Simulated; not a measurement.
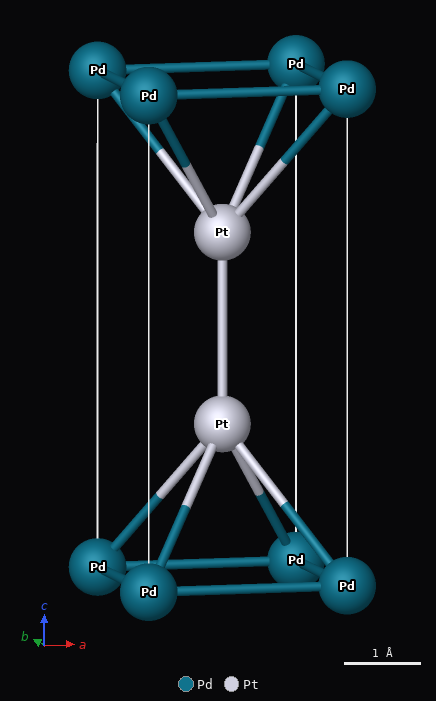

Ball-and-stick drawing of the structure, looking slightly off an axis. The box is the conventional unit cell; atoms on or close to its faces, edges and corners are drawn wherever they repeat. Cell: a = 2.72 Å, b = 2.72 Å, c = 6.65 Å, α = 90.00°, β = 90.00°, γ = 90.00°.

The model was built from a structure type filled with these elements by a generator (whether the compound takes this form wasn't checked). Earlier steps of the study may have refined or changed the cell and positions. A calculation with the program used it as input.

> In words:

Chemical formula PdPt2. The lattice is primitive tetragonal and the space group P4/mmm (No. 123). Cell content 1 Pd, 2 Pt; Z = 1. Each Pd has eight Pt and four Pd in a cuboctahedral arrangement (about 2.8 Å to Pt, 2.7 Å to Pd). The Pt atoms are each bonded to five Pt and four Pd (about 2.6 to 2.7 Å to Pt, 2.8 Å to Pd). The bonds build a three-dimensional framework.

Setup: DFT PBE, scalar-relativistic, plane waves, PAW; cutoff 420 eV, a 16×16×8 k-point grid, Gaussian smearing of 0.1 eV, no spin polarisation.

> Does it come out as a metal, or with a gap?

A metal: bands cross the Fermi level.

> What are the atomic charges by Bader's partition?

Pd +0.11 e; Pt -0.05 e.

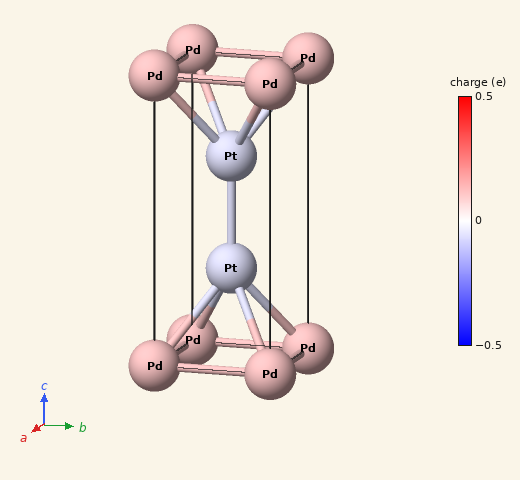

The atoms coloured by those charges. The run's cell of 3 atoms is drawn.

> Does the calculation find this structure at rest?

Yes. All forces vanish to within 0.01 eV/Å. The pressure is 0.0 GPa, close to zero.

The PBE single point behind this (3 atoms in its input) took 2.5 min of wall time on one thread of AMD EPYC (Zen 3), with a peak memory of 0.67 GiB. Launch command: `dft run input.yaml --threads 1 --pin off --max-ram 2560MiB --backend cpu --events-out ev --progress --plain --runs-dir out`. The host was shared, and the program was a development build.
